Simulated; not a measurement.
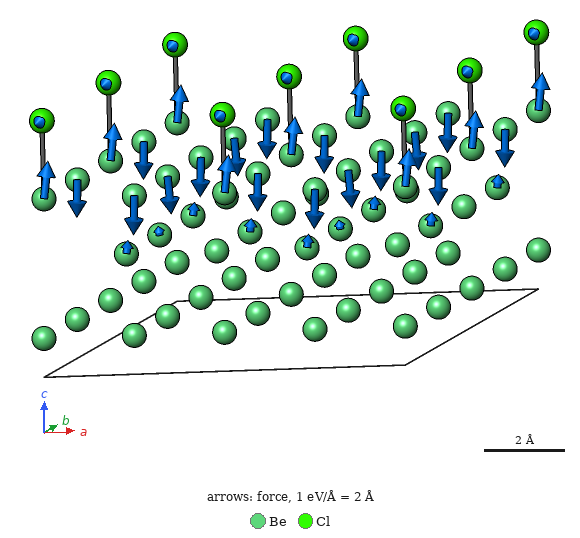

Starting geometry of a slab of composition Be12Cl with the computed forces as blue arrows. A ball-and-stick model of the 2 × 2 repeat of the cell, outlined in the plane, without the vacuum, seen slightly off an axis.

It is Cl on Be(0001), set down by a guess. The run was meant to prepare an end point of a later path (adatom hop) calculation, from a guessed geometry; whether the relaxed structure still is that end point isn't judged here. 4 atoms are held fixed.

These are results of an electronic-structure code, DFT PBE-D3(BJ), scalar-relativistic, plane waves, PAW, not measurements. Set-up: plane-wave cutoff 420 eV; k-point mesh 4 × 4 × 1; occupations fermi dirac; smearing width 0.1 eV; no spin polarisation; atoms relaxed in a fixed cell; force threshold 0.03 eV/Å; at most 60 steps.

> Is this structure relaxed? If not, where do the atoms go?

It isn't relaxed: the largest force vector, on a Be atom, is 0.52 eV/Å. The final displacements have little in common with the starting forces (cosine between the two patterns 0.22). The atom that moves furthest is the Cl atom (1.28 Å at 73° to the normal (−c side)). By element the largest moves are Cl 1.28 Å, Be 0.20 Å. The cell stays as it was. Near-neighbour distances that change, for instance: Be–Cl 3.012 → 2.157 Å, Be–Cl 2.985 → 2.152 Å, Be–Cl 2.033 → 2.152 Å. New near contacts form: Be–Cl (2.99 → 2.15 Å), Be–Cl (3.01 → 2.16 Å). After 8 accepted moves (9 points after the start) the energy has fallen by 0.863 eV per cell of the calculation. The largest force component goes from 0.52 to 0.014 eV/Å. 1 step only repeated the SCF at the same geometry. Cost: 44 s on 1 thread of Intel(R) Xeon(R) Platinum 8375C CPU @ 2.90GHz (Ice Lake), on a shared host, peak memory 0.52 GiB.

Limits of the set-up: the cell has an odd number of electrons but was run without spin polarisation; the periodic images lie only 4.6 Å apart, so the values are limited by the cell's size.
